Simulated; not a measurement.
## What a change does: single-point calculation on MgPdS3

System: MgPdS3 (P4mm, 5 atoms in the cell).
Method of run 1: DFT PBE, scalar-relativistic, plane waves, PAW, no spin polarisation.

The structure was built on a prototype by a generator; it need not be a known phase. Text and figures count atoms from 1; the logs count them from 0 in places.

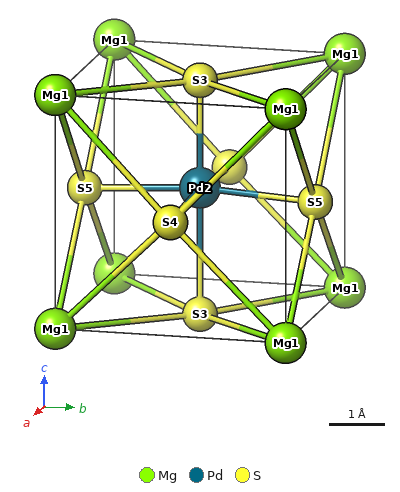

**Figure 1.** The structure (ball-and-stick view of the cell of the calculation, seen slightly off an axis; atoms are numbered from 1 in the order of the input). An atom can appear more than once, as a periodic image.

### Input file, run 1
```yaml
crystal:
  lattice:
    - [4.3359963735, 0.0, 0.0]
    - [0.0, 4.3359963735, 0.0]
    - [0.0, 0.0, 4.3903321677]
  atoms:
    - { symbol: Mg, position: [0.0, 0.0, 0.0] }
    - { symbol: Pd, position: [0.5, 0.5, 0.515] }
    - { symbol: S, position: [0.5, 0.5, 0.975] }
    - { symbol: S, position: [0.0, 0.5, 0.485] }
    - { symbol: S, position: [0.5, 0.0, 0.485] }
basis:
  ecutwfc: 420
kpoints:
  mp_grid: { grid: [4, 4, 4] }
hamiltonian:
  xc: pbe
scf:
  occupations: { method: gaussian, width: 0.1 }
  lower_state_search: "off"
output:
  forces: true
  stress: true
  eigenvalues: true
```

Command:
```bash
dft run input.yaml --threads 1 --pin off --max-ram 2560MiB --backend cpu --events-out ev --progress --plain --runs-dir out
```

Hardware: 1 thread of Arm Neoverse V2, 24 GiB of memory available, shared host.

### Output, shortened to warnings, some set-up lines, iterations and results (run 1)
```
Basis set: ecut = 420 eV, 1599 PW (Γ), exchange–correlation on 60×60×60 points (8 copies of the dense FFT grid, shifted against one another)
Symmetry: 8 space group operations
k-points: 18 of 64 (time reversal used)
Initial density: superposition of atomic densities (neutral atoms: chi_scale 0, normalization atom), corrected by the library's trained network
[...]
SCF iter   1: F=—  HF=-11600.349993 eV  |F-HF|=—  |Δ(HF+E_count)|=         —  Δρ=5.67e-3  dr2=2.69e-2  ethr=1.77e-3  ⟨swp⟩=5.8  Hψ=2240  notcnv=0
SCF iter   2: F=—  HF=-11600.344478 eV  |F-HF|=—  |Δ(HF+E_count)|=   5.51e-3  Δρ=2.76e-3  dr2=6.32e-3  ethr=5.84e-5  ⟨swp⟩=1.0  Hψ=648  notcnv=0
SCF iter   3: F=—  HF=-11600.343555 eV  |F-HF|=—  |Δ(HF+E_count)|=   9.23e-4  Δρ=6.18e-4  dr2=4.82e-4  ethr=1.37e-5  ⟨swp⟩=2.3  Hψ=739  notcnv=0
SCF iter   4: F=—  HF=-11600.343525 eV  |F-HF|=—  |Δ(HF+E_count)|=   3.05e-5  Δρ=2.29e-4  dr2=6.55e-5  ethr=1.05e-6  ⟨swp⟩=2.3  Hψ=738  notcnv=0
SCF iter   5: F=—  HF=-11600.343718 eV  |F-HF|=—  |Δ(HF+E_count)|=   1.93e-4  Δρ=6.29e-5  dr2=7.06e-6  ethr=1.42e-7  ⟨swp⟩=2.6  Hψ=816  notcnv=0
SCF iter   6: F=—  HF=-11600.343716 eV  |F-HF|=—  |Δ(HF+E_count)|=   1.53e-6  Δρ=1.95e-5  dr2=6.63e-7  ethr=1.53e-8  ⟨swp⟩=2.6  Hψ=764  notcnv=0
SCF iter   7: F=-11600.343716 eV  HF=-11600.343716 eV  |F-HF|=4.03e-9  |Δ(HF+E_count)|=   8.03e-8  Δρ=5.41e-6  dr2=1.66e-8  ethr=2.17e-10  ⟨swp⟩=7.7  Hψ=2210  notcnv=0
SCF 1 converged in 7 iterations: F = -11600.343716 eV  dr2 = 1.66e-8
SCF converged after 7 iterations
Free energy (F): -11600.343716 eV
Harris-Foulkes:  -11600.343716 eV  (|F-HF|=4.03e-9)
Internal energy: -11600.320465 eV  (E = F + TS)
E sigma→0 (E₀):  -11600.332090 eV
Entropy (-TS):   -0.023252 eV (-4.650 meV/atom)
Fermi energy:    10.258662 eV
--- Per-component energies (eV) ---
  E_band       = -592.977215
  E_kinetic    = 930.803042
  E_local      = -4903.347529  (includes V_loc(G=0)·N_el)
  E_nonlocal   = 399.759395
  E_hartree    = 1938.433149
  E_xc         = -495.955815
  E_vxc        = -520.843228  (∫ρ·V_xc dr)
  E_paw        = -5845.798484  (= ΣΔE_a)
  E_vpaw       = -376.218833  (= ΣTr[D̂ρ^β])
  E_aug_tail   = 0.000193  (compensation charges beyond the density's cutoff)
  E_ewald      = -3624.214416
  E_smearing   = -0.023252  (= −TS)
  E_closure    = -0.000000  (closes the sum)
  Σ components = -11600.343716   (vs F -11600.343716, Δ=0.00e0)
--- Forces (eV/Å), atoms counted from 1 ---
  atom   1  Mg     0.00000000    -0.00000000     0.25997200
  atom   2  Pd    -0.00000000     0.00000000    -4.13993662
  atom   3  S      0.00000000    -0.00000000     4.99012508
  atom   4  S     -0.00000000    -0.00000000    -0.55507249
  atom   5  S     -0.00000000     0.00000000    -0.55507249
  max |Σ_I F_I| component: 1.55e-5 eV/Å
--- Stress (GPa, compression-positive) ---
       31.974541      -0.000000       0.000000
       -0.000000      31.974541      -0.000000
        0.000000      -0.000000      35.556230
  P = ⅓ Tr σ = 33.1684 GPa (331.684 kbar)
```

The input of run 2 differs as follows (lines with − go, lines with + come):
```diff
-    - { symbol: Pd, position: [0.5, 0.5, 0.515] }
+    - { symbol: Pd, position: [0.5, 0.5, 0.515], spin: 1.0 }
+  populations: true
+magnetization:
+  spin_polarized: true
```

Predict how the results change.

The energy is the same within 0.01 meV per atom. With spin allowed, the absolute moment of the cell comes to 0.00 μB. The SCF takes 17 iterations against 7. On the same kind of shared host run 2 took about 4.4 times as long. The two runs start from different initial densities, which also moves the count.

### Output, shortened to warnings, some set-up lines, iterations and results (run 2)
```
WARN: the starting moments were not kept: the SCF closed with an absolute magnetisation of 4.2e-5 μB, where they sum to 1 μB in size (1 site). That is at most 0.1 of that sum. Measured as dr2_m measures the in/out step, that magnetisation stands 2.3e-10 eV from none, at or under the dr2_threshold of 1.0e-7 eV: it is no larger than a step whose dr2_m would equal this threshold. The system may hold …
Basis set: ecut = 420 eV, 1599 PW (Γ), exchange–correlation on 60×60×60 points (8 copies of the dense FFT grid, shifted against one another)
Symmetry: 8 space group operations
k-points: 18 of 64 (time reversal used)
Initial density: superposition of atomic densities (chi_scale 0.1, normalization cell, long waves kept (reshape's long-wave potential 0.01 eV rms))
[...]
SCF iter   1: F=—  HF=-11611.978175 eV  |F-HF|=—  |Δ(HF+E_count)|=         —  Δρ=1.32e-1 (↑1.32e-1 ↓1.17e-1)  dr2=8.65e1  dr2_m=7.57e-2  M=1.163 μB ∫|m|=1.170 μB  β_m=0.30  …
SCF iter   2: F=—  HF=-11600.651700 eV  |F-HF|=—  |Δ(HF+E_count)|=    1.13e1  Δρ=3.67e-2 (↑3.67e-2 ↓2.43e-2)  dr2=2.82e0  dr2_m=2.54e-1  M=0.594 μB ∫|m|=0.601 μB  β_m=0.30  …
SCF iter   3: F=—  HF=-11600.333293 eV  |F-HF|=—  |Δ(HF+E_count)|=   3.18e-1  Δρ=2.69e-2 (↑2.18e-2 ↓2.69e-2)  dr2=5.33e-1  dr2_m=2.67e-1  M=0.324 μB ∫|m|=0.339 μB  β_m=0.30  …
SCF iter   4: F=—  HF=-11600.294313 eV  |F-HF|=—  |Δ(HF+E_count)|=   3.90e-2  Δρ=1.49e-2 (↑1.49e-2 ↓1.45e-2)  dr2=2.70e-2  dr2_m=1.59e-1  M=0.244 μB ∫|m|=0.263 μB  β_m=0.30  …
SCF iter   5: F=—  HF=-11600.316852 eV  |F-HF|=—  |Δ(HF+E_count)|=   2.25e-2  Δρ=1.11e-2 (↑1.11e-2 ↓1.11e-2)  dr2=1.09e-2  dr2_m=8.91e-2  M=0.215 μB ∫|m|=0.231 μB  β_m=0.30  …
[... 8 lines ...]
SCF iter  14: F=—  HF=-11600.343716 eV  |F-HF|=—  |Δ(HF+E_count)|=   3.62e-6  Δρ=1.85e-5 (↑1.41e-5 ↓1.85e-5)  dr2=2.51e-7  dr2_m=1.62e-7  M=0.004 μB ∫|m|=0.004 μB  β_m=0.99  …
SCF iter  15: F=-11600.343716 eV  HF=-11600.343716 eV  |F-HF|=4.79e-9  |Δ(HF+E_count)|=   5.35e-7  Δρ=5.04e-6 (↑5.04e-6 ↓4.68e-6)  dr2=2.44e-8  dr2_m=1.46e-8  M=0.001 μB …
SCF iter  16: F=-11600.343716 eV  HF=-11600.343716 eV  |F-HF|=2.11e-10  |Δ(HF+E_count)|=   4.73e-8  Δρ=8.00e-7 (↑7.88e-7 ↓8.00e-7)  dr2=6.39e-10  dr2_m=3.59e-10  M=0.000 μB …
SCF iter  17: F=-11600.343716 eV  HF=-11600.343716 eV  |F-HF|=1.09e-11  |Δ(HF+E_count)|=   1.14e-9  Δρ=2.73e-7 (↑2.62e-7 ↓2.73e-7)  dr2=7.52e-11  dr2_m=4.26e-11  M=0.000 μB …
SCF 1 converged in 17 iterations: F = -11600.343716 eV  dr2 = 7.52e-11
SCF converged after 17 iterations
Magnetization: 0.0000 μB (23.0000 up, 23.0000 down)
Absolute magnetization: 0.0000 μB (∫|ρ↑−ρ↓|, with the PAW one-centre terms)
Spin contamination: 0.0000 ħ² per cell (⟨S²⟩ above its minimum at these occupations)
Per-site moments (μB) at R_I (Å): [(1.5348850374917497e-7, 1.2534966153147362), (-2.656216375161637e-7, 0.833065528821075), (-5.757235984875152e-6, 0.833065528821075), (5.5573574322763954e-6, 0.8959480678418158), (5.557357432221813e-6, 0.8959480678418158)]
Free energy (F): -11600.343716 eV
Harris-Foulkes:  -11600.343716 eV  (|F-HF|=1.09e-11)
Internal energy: -11600.320464 eV  (E = F + TS)
E sigma→0 (E₀):  -11600.332090 eV
Entropy (-TS):   -0.023252 eV (-4.650 meV/atom)
Fermi energy:    10.258644 eV
--- Per-component energies (eV) ---
  E_band       = -592.977831
  E_kinetic    = 930.803693
  E_local      = -4903.351533  (includes V_loc(G=0)·N_el)
  E_nonlocal   = 399.759841
  E_hartree    = 1938.436486
  E_xc         = -495.955898
  E_vxc        = -520.843334  (∫ρ·V_xc dr)
  E_paw        = -5845.798831  (= ΣΔE_a)
  E_vpaw       = -376.219422  (= ΣTr[D̂ρ^β])
  E_aug_tail   = 0.000193  (compensation charges beyond the density's cutoff)
  E_ewald      = -3624.214416
  E_smearing   = -0.023252  (= −TS)
  E_closure    = 0.000000  (closes the sum)
  Σ components = -11600.343716   (vs F -11600.343716, Δ=0.00e0)
--- Forces (eV/Å), atoms counted from 1 ---
  atom   1  Mg     0.00000000    -0.00000000     0.25994151
  atom   2  Pd    -0.00000000     0.00000000    -4.13998028
  atom   3  S      0.00000000    -0.00000000     4.99015682
  atom   4  S     -0.00000000    -0.00000000    -0.55505964
  atom   5  S     -0.00000000     0.00000000    -0.55505964
  max |Σ_I F_I| component: 1.21e-6 eV/Å
--- Stress (GPa, compression-positive) ---
       31.974694      -0.000000       0.000000
       -0.000000      31.974694      -0.000000
        0.000000      -0.000000      35.556355
  P = ⅓ Tr σ = 33.1686 GPa (331.686 kbar)
--- Löwdin populations: 5 sites ---
  site symbol       q [e]    m [muB]
     0     Mg      8.6251     0.0000
     1     Pd     16.9028    -0.0000
     2      S      6.6654    -0.0000
     3      S      6.6694     0.0000
     4      S      6.6694     0.0000
  spilling = 0.010171 (of n_electrons = 46.000000)
```

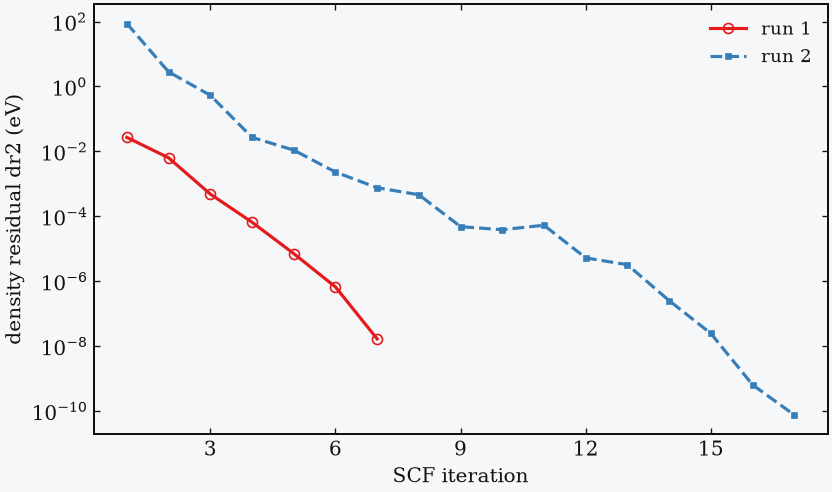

**Figure 2.** Convergence of the two runs: density residual dr2 against the SCF iteration. Run 1 takes 7 iterations in all, and run 2 takes 17.

### The two runs side by side

```tsv
quantity	run 1	run 2
outcome	converged	converged
free energy per atom (eV)	−2320.0687	−2320.0687
energy per atom, smearing taken to zero (eV)	−2320.0664	−2320.0664
gap on the mesh (eV)	0.00	0.00
pressure (GPa)	33.17	33.17
largest force (eV/Å)	4.990	4.990
SCF iterations	7	17
irreducible k-points	18	18
plane waves at Γ	1599	1599
net moment of the cell (μB)	–	0.00
absolute moment of the cell (μB)	–	0.00
wall time (shared host)	3 s	13 s
```

For both runs: The cell is under a pressure of 33 GPa at this level, so it is not at its equilibrium volume. For run 2: Warnings: some starting moments were not kept.
